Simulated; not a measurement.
# Mg(0001) + 1 ML O (hollow) / vacuum / Mg(0001): current against voltage

Wanted: I(V), the biased transmission and the potential profile of Mg(0001) + 1 ML O (hollow) / vacuum / Mg(0001).

Method: plane-wave DFT, PBE, PAW files; relaxation of a short slab with its outermost layers held, in the first sound run; inputs show where later runs differ.

### Step 1. Set-up

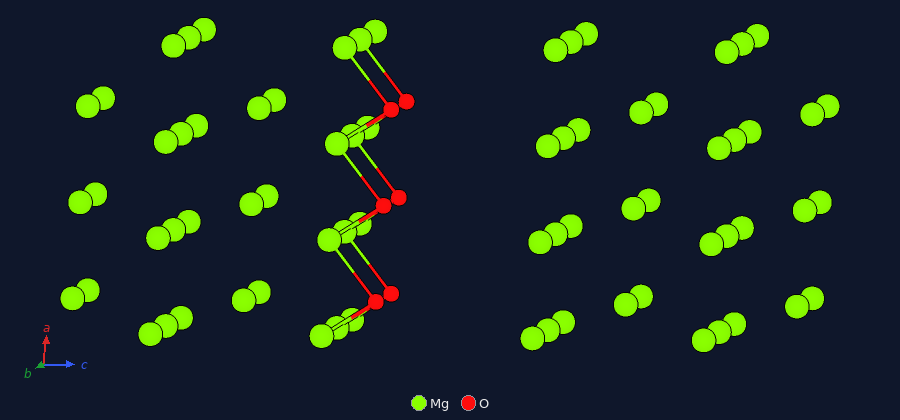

The starting structure, seen from the side, with the c axis across the page (magnesium green, oxygen red). 3×2×1 cells are drawn. Bonds to atoms that aren't drawn are left out. Some periodic images of atoms are drawn too.

The cell holds 9 atoms: 8 Mg and 1 O. Cell: a = 3.209 Å, b = 3.209 Å, c = 37.051 Å, α = 90.0°, β = 90.0°, γ = 120.0°. It derives from Mg. Vacuum lies along c.

### Step 2. Relaxing the junction's middle

The distances at the junction aren't known in advance. A short slab of four layers a side finds them cheaply; its lowest layers are held, and so are the top ones, which fixes the distance between the electrodes.

Contents of input.yaml:

```yaml
crystal:
  lattice:
    - [3.20927, 0.0, 0.0]
    - [-1.604635, 2.7793093476, 0.0]
    - [0.0, 0.0, 37.0513359457]
  atoms:
    - { symbol: Mg, position: [0.3333333333, 0.6666666667, 0.1619374807] }
    - { symbol: Mg, position: [0.0, 0.0, 0.2322497902] }
    - { symbol: Mg, position: [0.3333333333, 0.6666666667, 0.3025620997] }
    - { symbol: Mg, position: [0.0, 0.0, 0.3728744092] }
    - { symbol: O, position: [0.3333333333, 0.6666666667, 0.4112089499] }
    - { symbol: Mg, position: [0.0, 0.0, 0.5461568505] }
    - { symbol: Mg, position: [0.3333333333, 0.6666666667, 0.61646916] }
    - { symbol: Mg, position: [0.0, 0.0, 0.6867814694] }
    - { symbol: Mg, position: [0.3333333333, 0.6666666667, 0.7570937789] }
kpoints:
  mp_grid: { grid: [9, 9, 1] }
hamiltonian:
  xc: pbe
scf:
  occupations: { method: fermi_dirac, width: 0.1 }
relax:
  f_tol: 0.03
  max_steps: 80
  constraints: [{ sites: [0, 1, 8, 7] }]
output:
  write_potential: true
  write_density: true
  volumetric_format: npy
```

Run with:

```bash
dft run input.yaml --threads 8 --pin off --max-ram 14336MiB --backend cpu --events-out ev --progress --plain --runs-dir out
```

Numbers of over 12 decimals in the logs are rounded to 6 here.

The log of the run:

```text
Engine: dft, x86_64-unknown-linux-gnu
Pseudopotentials: kind: paw
Pseudopotential: Mg, paw, valence charge 10, recommended cutoff 420 eV (normal), Mg.paw
Pseudopotential: O, paw, valence charge 6, recommended cutoff 420 eV (normal), O.paw
Functional definition: PBE
  parameter kappa = 0.804
  parameter beta = 0.066725
  exchange = pbe_x(kappa = kappa, mu = beta*pi^2/3)
  correlation = pbe_c(beta = beta)
Crystal: 9 atoms, lattice volume = 330.481 Å³
Basis set: ecut = 420 eV, 6579 PW (Γ), exchange–correlation on 48×48×500 points (8 copies of the dense FFT grid, shifted against one another)
Bands: 52, of which v1, the nominal top of the filled ones, is band 43 counted from 1 (42 counted from 0)
Symmetry: 6 space group operations
Space group: P3m1 (ITA 156), of the structure as read, at distance tolerance 6.9e-5 Å
k-points: 12 of 81 (time reversal used)
Non-local potential: Mg, projectors of the file, l = 0: 3, l = 1: 2, l = 2: 1
Non-local potential: O, projectors of the file, l = 0: 2, l = 1: 2, l = 2: 1
PAW form: soft (Blöchl's): semilocal exchange-correlation on the pseudo side does not see the compensation charge
PAW one-centre angular grid: Mg, 110 points (default); XC on 64 Gauss nodes
PAW one-centre angular grid: O, 110 points (default); XC on 64 Gauss nodes
Initial density: superposition of atomic densities (neutral atoms: chi_scale 0, normalization atom), corrected by the library's trained network
Initial wavefunctions: pseudopotential atomic-orbital guess
Functional: x = pbe(κ = 0.804, μ = 0.219515), c = pbe(β = 0.066725)
SCF iter   1: F=—  HF=-15961.503710 eV  |F-HF|=—  |Δ(HF+E_count)|=         —  Δρ=3.62e-2  dr2=4.64e2  ethr=1.77e-3  ⟨swp⟩=13.4  Hψ=3126  notcnv=0  defer=3
preconditioner: auto → LDOS  [metal: Δε(μ)=0.040 eV  Ē_g=5.128 eV  σ=0.100 eV  W_gap=0.10  n_scr=24 (ndim 8)  ℏωp=9.1 eV  f_vac=0.352  D(μ)=3.40/eV (n_scr^D=16)  β→1.0]
SCF iter   2: F=—  HF=-15964.874682 eV  |F-HF|=—  |Δ(HF+E_count)|=    3.37e0  Δρ=1.42e-1  dr2=5.75e2  ethr=1.77e-3  ⟨swp⟩=6.1  Hψ=1203  notcnv=0  defer=4
SCF iter   3: F=—  HF=-15957.596229 eV  |F-HF|=—  |Δ(HF+E_count)|=    7.28e0  Δρ=8.11e-2  dr2=1.48e2  ethr=1.77e-3  ⟨swp⟩=3.8  Hψ=956  notcnv=0
SCF iter   4: F=—  HF=-15955.591399 eV  |F-HF|=—  |Δ(HF+E_count)|=    2.00e0  Δρ=2.22e-2  dr2=7.65e0  ethr=1.77e-3  ⟨swp⟩=2.6  Hψ=1002  notcnv=0  defer=3
SCF iter   5: F=—  HF=-15955.471278 eV  |F-HF|=—  |Δ(HF+E_count)|=   1.20e-1  Δρ=9.92e-3  dr2=6.72e-1  ethr=1.77e-3  ⟨swp⟩=1.3  Hψ=710  notcnv=0  defer=3
SCF iter   6: F=—  HF=-15955.448322 eV  |F-HF|=—  |Δ(HF+E_count)|=   2.30e-2  Δρ=6.47e-3  dr2=6.53e-1  ethr=7.82e-4  ⟨swp⟩=2.3  Hψ=710  notcnv=0  defer=5
SCF iter   7: F=—  HF=-15955.438938 eV  |F-HF|=—  |Δ(HF+E_count)|=   9.38e-3  Δρ=2.80e-4  dr2=4.10e-3  ethr=7.60e-4  ⟨swp⟩=1.5  Hψ=639  notcnv=0  defer=6
SCF iter   8: F=—  HF=-15955.438912 eV  |F-HF|=—  |Δ(HF+E_count)|=   2.66e-5  Δρ=3.71e-4  dr2=3.79e-3  ethr=4.77e-6  ⟨swp⟩=1.9  Hψ=698  notcnv=0  defer=5
SCF iter   9: F=—  HF=-15955.438892 eV  |F-HF|=—  |Δ(HF+E_count)|=   1.98e-5  Δρ=1.98e-4  dr2=1.08e-3  ethr=4.41e-6  ⟨swp⟩=1.0  Hψ=619  notcnv=0  defer=5
SCF iter  10: F=-15955.438862 eV  HF=-15955.438883 eV  |F-HF|=2.11e-5  |Δ(HF+E_count)|=   8.76e-6  Δρ=1.82e-5  dr2=2.15e-5  ethr=2.62e-8  ⟨swp⟩=10.7  Hψ=4252  notcnv=0
SCF 1 converged in 10 iterations: F = -15955.438862 eV  dr2 = 2.15e-5
  greatest PAW one-centre occupation: 1.000 electrons in one spin orbital (limit 2), on the Mg atom at site 2 (counted from 0), in its partial waves of l = 0
relax step   1: F+E_penalty+E_count = -15955.43886221 eV  Δ(F+E_penalty+E_count) = +0.000e0 eV  max|allowed force component| = 3.976e0 eV/Å  Δτ_max = 0.0000 Å  (10 SCF iters, dr2 threshold 2.25e-5 eV, accepted)
Initial density: handed on by an earlier stage of this run
Initial wavefunctions: those handed on with the density
SCF iter   1: F=—  HF=-15957.276974 eV  |F-HF|=—  |Δ(HF+E_count)|=         —  Δρ=2.05e-2  dr2=3.97e0  ethr=3.10e-3  ⟨swp⟩=7.7  Hψ=1720  notcnv=0  defer=1
preconditioner: auto → LDOS  [metal: Δε(μ)=0.082 eV  Ē_g=4.776 eV  σ=0.100 eV  W_gap=0.20  n_scr=24 (ndim 8)  ℏωp=9.1 eV  f_vac=0.356  D(μ)=4.43/eV (n_scr^D=18)  β→1.0]
SCF iter   2: F=—  HF=-15961.455388 eV  |F-HF|=—  |Δ(HF+E_count)|=    4.18e0  Δρ=1.14e-1  dr2=3.35e2  ethr=3.10e-3  ⟨swp⟩=3.0  Hψ=1026  notcnv=0  defer=6  recentre
SCF iter   3: F=—  HF=-15957.149161 eV  |F-HF|=—  |Δ(HF+E_count)|=    4.31e0  Δρ=1.56e-2  dr2=3.17e0  ethr=3.10e-3  ⟨swp⟩=2.8  Hψ=1053  notcnv=0  defer=1
SCF iter   4: F=—  HF=-15956.987490 eV  |F-HF|=—  |Δ(HF+E_count)|=   1.62e-1  Δρ=1.02e-2  dr2=1.72e0  ethr=3.10e-3  ⟨swp⟩=1.1  Hψ=721  notcnv=0  defer=1
SCF iter   5: F=—  HF=-15956.910322 eV  |F-HF|=—  |Δ(HF+E_count)|=   7.72e-2  Δρ=7.38e-4  dr2=4.03e-2  ethr=2.00e-3  ⟨swp⟩=1.8  Hψ=648  notcnv=0  defer=1
SCF iter   6: F=—  HF=-15956.909130 eV  |F-HF|=—  |Δ(HF+E_count)|=   1.19e-3  Δρ=1.01e-3  dr2=2.49e-2  ethr=4.69e-5  ⟨swp⟩=1.8  Hψ=761  notcnv=0  defer=5
SCF iter   7: F=—  HF=-15956.908869 eV  |F-HF|=—  |Δ(HF+E_count)|=   2.61e-4  Δρ=4.29e-4  dr2=4.09e-3  ethr=2.89e-5  ⟨swp⟩=1.0  Hψ=627  notcnv=0  defer=5
SCF iter   8: F=—  HF=-15956.908820 eV  |F-HF|=—  |Δ(HF+E_count)|=   4.93e-5  Δρ=1.66e-4  dr2=1.23e-3  ethr=4.75e-6  ⟨swp⟩=1.1  Hψ=620  notcnv=0  defer=5
SCF iter   9: F=—  HF=-15956.908802 eV  |F-HF|=—  |Δ(HF+E_count)|=   1.77e-5  Δρ=5.39e-5  dr2=1.34e-4  ethr=1.43e-6  ⟨swp⟩=1.1  Hψ=620  notcnv=0  defer=5
SCF iter  10: F=-15956.908798 eV  HF=-15956.908798 eV  |F-HF|=1.63e-7  |Δ(HF+E_count)|=   3.96e-6  Δρ=6.02e-6  dr2=2.20e-7  ethr=1.16e-7  ⟨swp⟩=9.6  Hψ=4159  notcnv=0
SCF 2 converged in 10 iterations: F = -15956.908798 eV  dr2 = 2.20e-7
  greatest PAW one-centre occupation: 1.000 electrons in one spin orbital (limit 2), on the Mg atom at site 7 (counted from 0), in its partial waves of l = 0
relax step   2: F+E_penalty+E_count = -15956.90879798 eV  Δ(F+E_penalty+E_count) = -1.470e0 eV  max|allowed force component| = 3.604e0 eV/Å  Δτ_max = 0.1949 Å  (10 SCF iters, dr2 threshold 1.00e-4 eV, accepted)
iter 1 solved again at ethr=1.05e-3 eV; its pass at ethr=3.10e-3 eV (dr2=9.05e-1 eV) is discarded
SCF iter   1: F=—  HF=-15958.272730 eV  |F-HF|=—  |Δ(HF+E_count)|=         —  Δρ=1.51e-2  dr2=9.07e-1  ethr=1.05e-3  ⟨swp⟩=1.0  Hψ=2245  notcnv=0  defer=1
preconditioner: auto → LDOS  [metal: Δε(μ)=0.055 eV  Ē_g=4.849 eV  σ=0.100 eV  W_gap=0.14  n_scr=24 (ndim 8)  ℏωp=9.1 eV  f_vac=0.358  D(μ)=4.86/eV (n_scr^D=18)  β→1.0]
SCF iter   2: F=—  HF=-15958.186809 eV  |F-HF|=—  |Δ(HF+E_count)|=   8.59e-2  Δρ=1.51e-2  dr2=6.97e-1  ethr=1.05e-3  ⟨swp⟩=3.6  Hψ=989  notcnv=0  defer=1
SCF iter   3: F=—  HF=-15958.073431 eV  |F-HF|=—  |Δ(HF+E_count)|=   1.13e-1  Δρ=1.99e-3  dr2=2.79e-2  ethr=8.10e-4  ⟨swp⟩=2.2  Hψ=953  notcnv=0  defer=6
SCF iter   4: F=—  HF=-15958.070182 eV  |F-HF|=—  |Δ(HF+E_count)|=   3.25e-3  Δρ=3.69e-4  dr2=2.22e-3  ethr=3.24e-5  ⟨swp⟩=2.0  Hψ=753  notcnv=0  defer=6
SCF iter   5: F=—  HF=-15958.070554 eV  |F-HF|=—  |Δ(HF+E_count)|=   3.73e-4  Δρ=1.12e-4  dr2=1.70e-4  ethr=2.58e-6  ⟨swp⟩=2.0  Hψ=731  notcnv=0  defer=6
SCF iter   6: F=-15958.070565 eV  HF=-15958.070574 eV  |F-HF|=9.02e-6  |Δ(HF+E_count)|=   1.95e-5  Δρ=3.30e-5  dr2=1.18e-5  ethr=1.16e-7  ⟨swp⟩=9.8  Hψ=4553  notcnv=0
SCF 3 converged in 6 iterations: F = -15958.070565 eV  dr2 = 1.18e-5
  greatest PAW one-centre occupation: 1.000 electrons in one spin orbital (limit 2), on the Mg atom at site 3 (counted from 0), in its partial waves of l = 0
relax step   3: F+E_penalty+E_count = -15958.07056468 eV  Δ(F+E_penalty+E_count) = -1.162e0 eV  max|allowed force component| = 2.252e0 eV/Å  Δτ_max = 0.1950 Å  (6 SCF iters, dr2 threshold 1.00e-4 eV, accepted)
[...]
relax step   4: F+E_penalty+E_count = -15958.58323324 eV  Δ(F+E_penalty+E_count) = -5.127e-1 eV  max|allowed force component| = 7.953e-1 eV/Å  Δτ_max = 0.1947 Å  (6 SCF iters, dr2 threshold 1.00e-4 eV, accepted)
[...]
relax step   5: F+E_penalty+E_count = -15958.68781234 eV  Δ(F+E_penalty+E_count) = -1.046e-1 eV  max|allowed force component| = 2.856e-1 eV/Å  Δτ_max = 0.1930 Å  (6 SCF iters, dr2 threshold 7.89e-5 eV, accepted)
[...]
relax step   6: F+E_penalty+E_count = -15958.72049812 eV  Δ(F+E_penalty+E_count) = -3.269e-2 eV  max|allowed force component| = 7.317e-2 eV/Å  Δτ_max = 0.1944 Å  (6 SCF iters, dr2 threshold 1.02e-5 eV, accepted)
[...]
relax step   7: F+E_penalty+E_count = -15958.74008744 eV  Δ(F+E_penalty+E_count) = -1.959e-2 eV  max|allowed force component| = 5.059e-2 eV/Å  Δτ_max = 0.1975 Å  (8 SCF iters, accepted)
[...]
relax step   8: F+E_penalty+E_count = -15958.75112526 eV  Δ(F+E_penalty+E_count) = -1.104e-2 eV  max|allowed force component| = 3.365e-2 eV/Å  Δτ_max = 0.1950 Å  (8 SCF iters, accepted)
[...]
relax step   9: F+E_penalty+E_count = -15958.75323971 eV  Δ(F+E_penalty+E_count) = -2.114e-3 eV  max|allowed force component| = 1.850e-2 eV/Å  Δτ_max = 0.0837 Å  (8 SCF iters, accepted)
SCF iter   1: F=—  HF=-15958.756996 eV  |F-HF|=—  |Δ(HF+E_count)|=         —  Δρ=1.37e-3  dr2=1.37e-2  ethr=2.42e-4  ⟨swp⟩=3.2  Hψ=1118  notcnv=0  defer=3
preconditioner: auto → LDOS  [metal: Δε(μ)=0.060 eV  Ē_g=5.490 eV  σ=0.100 eV  W_gap=0.15  n_scr=24 (ndim 8)  ℏωp=9.1 eV  f_vac=0.378  D(μ)=4.83/eV (n_scr^D=18)  β→1.0]
SCF iter   2: F=—  HF=-15958.755378 eV  |F-HF|=—  |Δ(HF+E_count)|=   1.62e-3  Δρ=8.99e-4  dr2=8.45e-3  ethr=1.59e-5  ⟨swp⟩=2.1  Hψ=929  notcnv=0  defer=3
SCF iter   3: F=—  HF=-15958.753359 eV  |F-HF|=—  |Δ(HF+E_count)|=   2.02e-3  Δρ=8.96e-5  dr2=4.63e-5  ethr=9.82e-6  ⟨swp⟩=2.0  Hψ=747  notcnv=0  defer=3
SCF iter   4: F=—  HF=-15958.753325 eV  |F-HF|=—  |Δ(HF+E_count)|=   3.37e-5  Δρ=6.28e-5  dr2=1.17e-5  ethr=5.39e-8  ⟨swp⟩=2.6  Hψ=822  notcnv=0  defer=3
SCF iter   5: F=—  HF=-15958.753323 eV  |F-HF|=—  |Δ(HF+E_count)|=   1.91e-6  Δρ=1.52e-5  dr2=1.11e-6  ethr=1.36e-8  ⟨swp⟩=2.0  Hψ=741  notcnv=0  defer=3
SCF iter   6: F=—  HF=-15958.753323 eV  |F-HF|=—  |Δ(HF+E_count)|=   2.57e-8  Δρ=3.50e-6  dr2=1.10e-7  ethr=1.29e-9  ⟨swp⟩=2.0  Hψ=764  notcnv=0  defer=3
SCF iter   7: F=-15958.753323 eV  HF=-15958.753323 eV  |F-HF|=5.34e-9  |Δ(HF+E_count)|=   6.30e-9  Δρ=7.53e-7  dr2=7.75e-9  ethr=1.16e-10  ⟨swp⟩=9.1  Hψ=3513  notcnv=0
SCF 10 converged in 7 iterations: F = -15958.753323 eV  dr2 = 7.75e-9
relax step  10: F+E_penalty+E_count = -15958.75332296 eV  Δ(F+E_penalty+E_count) = -8.325e-5 eV  max|allowed force component| = 1.575e-2 eV/Å  Δτ_max = 0.0340 Å  (7 SCF iters, accepted)
NSCF: frozen V_eff on 12 k-points
the band table was solved once a step of the walk had ended and its energy, with any forces and stress, was formed, with the checks that follow a solve (2999 applications of the Hamiltonian). They found nothing against the state; the energy, forces and stress were not computed again (output.eigenvalues in the input reference)
WARN: The output density's exchange-correlation potential varies sharply where the density is thin. Do not read a vacuum level from v_tot or v_xc, or from such a field of the output density. On a cell that repeats whose density bears no net charge and no dipole along the vacuum's axis use v_es (v_loc + v_h of the components); under efield.dipole_correction with no amplitude use v_es + v_field, which holds any externa [...]
SCF converged after 7 iterations
Free energy (F): -15958.753323 eV
Harris-Foulkes:  -15958.753323 eV  (|F-HF|=5.34e-9)
Internal energy: -15958.602648 eV  (E = F + TS)
E sigma→0 (E₀):  -15958.677986 eV
Entropy (-TS):   -0.150675 eV (-16.742 meV/atom)
Fermi energy:    1.813384 eV
--- Per-component energies (eV) ---
  E_band       = -3209.424480
  E_kinetic    = 776.284670
  E_local      = -60421.901690  (includes V_loc(G=0)·N_el)
  E_nonlocal   = 813.566141
  E_hartree    = 28135.503249
  E_xc         = -301.114610
  E_vxc        = -387.314618  (∫ρ·V_xc dr)
  E_paw        = -2498.049238  (= ΣΔE_a)
  E_vpaw       = -261.063201  (= ΣTr[D̂ρ^β])
  E_aug_tail   = 0.002463  (compensation charges beyond the density's cutoff)
  E_ewald      = 17537.106368
  E_smearing   = -0.150675  (= −TS)
  E_closure    = -0.000000  (closes the sum)
  Σ components = -15958.753323   (vs F -15958.753323, Δ=0.00e0)
--- Forces (eV/Å), atoms counted from 1 ---
  atom   1  Mg     0.00000000    -0.00000000    -0.04089020
  atom   2  Mg    -0.00000000     0.00000000     0.05582319
  atom   3  Mg     0.00000000    -0.00000000    -0.01439934
  atom   4  Mg     0.00000000    -0.00000000     0.01574706
  atom   5  O     -0.00000000     0.00000000    -0.00282302
  atom   6  Mg     0.00000000     0.00000000    -0.00367536
  atom   7  Mg     0.00000000    -0.00000000     0.00687835
  atom   8  Mg     0.00000000     0.00000000    -0.05828424
  atom   9  Mg     0.00000000    -0.00000000     0.04159010
  max |Σ_I F_I| component: 3.35e-5 eV/Å
--- Band table (eV; the first three rows and the last of 12) ---
  k-point 0: bands = [... 39 lower, -2.2150, -2.2150, -0.9554, -0.9146, 0.7770, 1.0889, 2.6869, 3.1855, ... 5 higher]
  k-point 1: bands = [... 39 lower, -2.4523, -2.2410, -0.7154, -0.6717, 1.0041, 1.3662, 2.9146, 3.4381, ... 5 higher]
  k-point 2: bands = [... 39 lower, -1.9630, -1.7444, -0.0293, -0.0027, 1.6802, 2.0856, 3.5587, 4.1244, ... 5 higher]
  k-point 11: bands = [... 39 lower, 1.6481, 1.6674, 1.7197, 2.1898, 2.2045, 2.2133, 2.3533, 2.7314, ... 5 higher]
--- Relaxed structure (10 steps of the walk, 10 accepted, 0 SCFs on fresh bases) ---
  F+E_penalty+E_count = -15958.75332296 eV   max|allowed force component| = 1.575e-2 eV/Å
  atoms:
    - { symbol: Mg, position: [0.333333, 0.666667, 0.161937] }
    - { symbol: Mg, position: [0.0, -3.0839528462168923e-17, 0.2322497902] }
    - { symbol: Mg, position: [0.333333, 0.666667, 0.303267] }
    - { symbol: Mg, position: [0, -3.083952846216895e-17, 0.372862] }
    - { symbol: O, position: [0.333333, 0.666667, 0.371292] }
    - { symbol: Mg, position: [0.0, -3.0839528462168923e-17, 0.545667] }
    - { symbol: Mg, position: [0.333333, 0.666667, 0.617099] }
    - { symbol: Mg, position: [0.0, -3.0839528462168923e-17, 0.686781] }
    - { symbol: Mg, position: [0.333333, 0.666667, 0.757094] }
```

Wall time 20 s (8 threads of Intel Xeon Platinum 8488C (Sapphire Rapids), shared host); peak memory 1.1 GiB; 2.4 min of CPU time.

Relaxation path:

```
step  energy less that of the first step (eV)  largest force component (eV/Å)
   1                                   0.0000                          3.9760
   2                                  -1.4699                          3.6041
   3                                  -2.6317                          2.2523
   4                                  -3.1444                          0.7953
   5                                  -3.2489                          0.2856
   6                                  -3.2816                          0.0732
   7                                  -3.3012                          0.0506
   8                                  -3.3123                          0.0336
   9                                  -3.3144                          0.0185
  10                                  -3.3145                          0.0157
```

The run keeps the 6 symmetry operations that it works with, so distortions that break them were not tested.

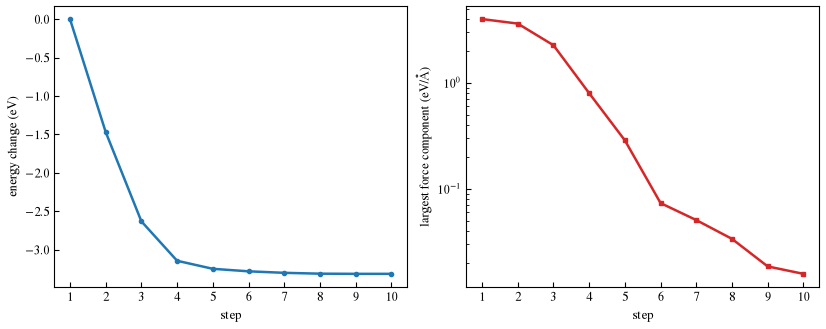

Energy and largest force along the relaxation.

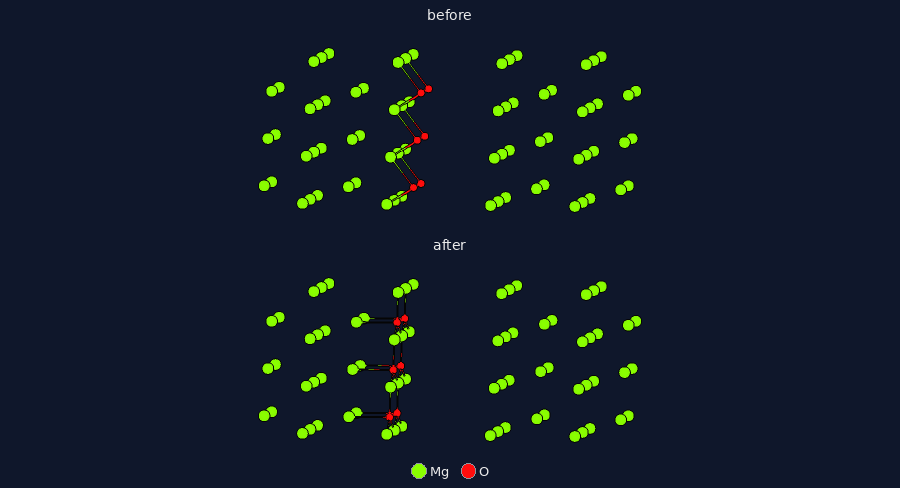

Before and after, at one scale. Bonds to atoms that aren't drawn are left out.

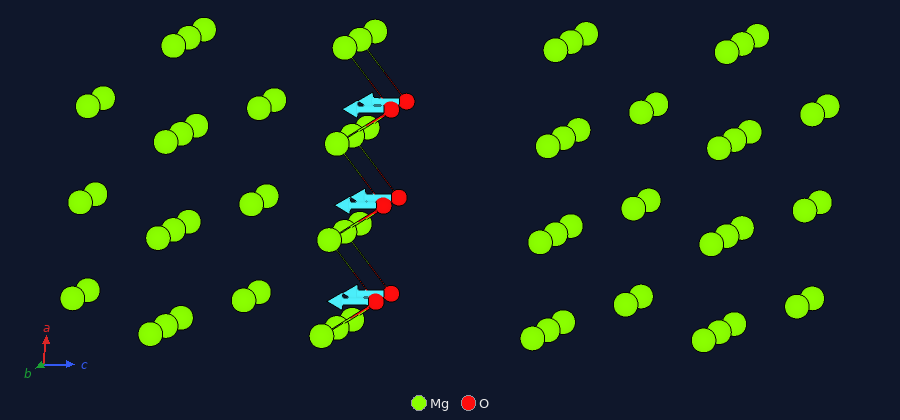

Displacements in the relaxation, scaled; the longest in the cell stands for 1.48 Å. Bonds to atoms that aren't drawn are left out. 3×2×1 cells are drawn. Some periodic images of atoms are drawn too.

The atoms that moved most (Å):

```
atom     dx     dy      dz  length
  O5  0.000  0.000  -1.479   1.479
 Mg3  0.000  0.000   0.026   0.026
 Mg7  0.000  0.000   0.023   0.023
 Mg6  0.000  0.000  -0.018   0.018
```

Numbers from this step:

```yaml
free_energy: -15958.7533 eV
energy_at_zero_smearing: -15958.6780 eV
fermi_energy: 1.813 eV
```

The largest force component on a free atom ends at 0.016 eV/Å, under the tolerance of 0.03, after 10 steps.

(Part 1 of 2 ends here.)

[Logs are printed without paths, hosts, clocks, repeated set-up lines and the standing remarks that a program may print on its own settings, such as how far it seeks lower states.]

[Hosts, paths, dates, database ids (printed as entryN), source tags and the programs' standing remarks are cut or masked in the printed files.]
